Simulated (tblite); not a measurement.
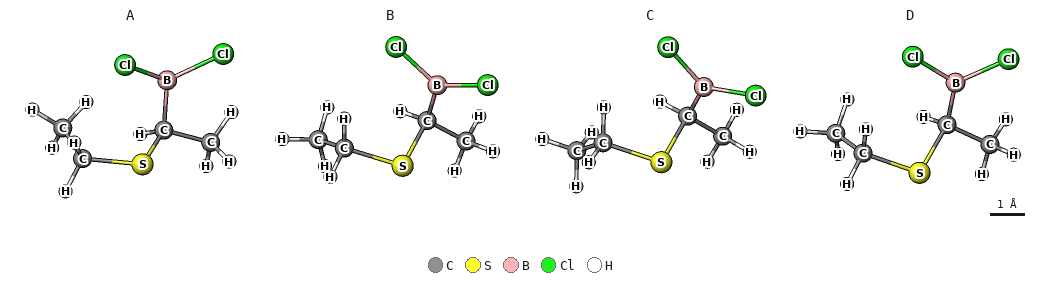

4 geometries from one relaxation of C4H9BCl2S, in shuffled order. The picture is a ball-and-stick view, seen at a tilt.

Method: GFN2-xTB geometry optimisation, gas phase (tblite). 

> Put them in the order of the run, from the start to the converged end.

A, D, B, C. They are steps 0, 47, 91, 166, at +34.7 kcal/mol, +3.44 kcal/mol, +0.74 kcal/mol relative to the last. The largest move after the best rigid fit is that of a Cl atom, 1.90 Å. By element the largest moves are Cl 1.90 Å, H 1.36 Å, B 1.01 Å, C 0.77 Å, S 0.16 Å. Near-neighbour distances that change, for instance: Cl–S 3.034 → 3.538 Å, B–Cl 1.846 → 1.722 Å, B–Cl 1.859 → 1.735 Å, C–S 1.788 → 1.873 Å. Among the angles between lasting bonds that change: C–C–B 105.9° → 118.9°, S–C–B 107.3° → 95.9°, C–S–C 109.8° → 101.4°. Groups turn about C–S by about 75°, C–C by about 40°, C–C by about 30°. After 166 geometry steps the energy has fallen by 34.7 kcal/mol.

The GFN2-xTB geometry optimisation behind this (17 atoms in its input) took 2.7 s (wall time) on one thread of Arm Neoverse N1, with a peak memory of 0.18 GiB. The host was shared, so the time is rough.
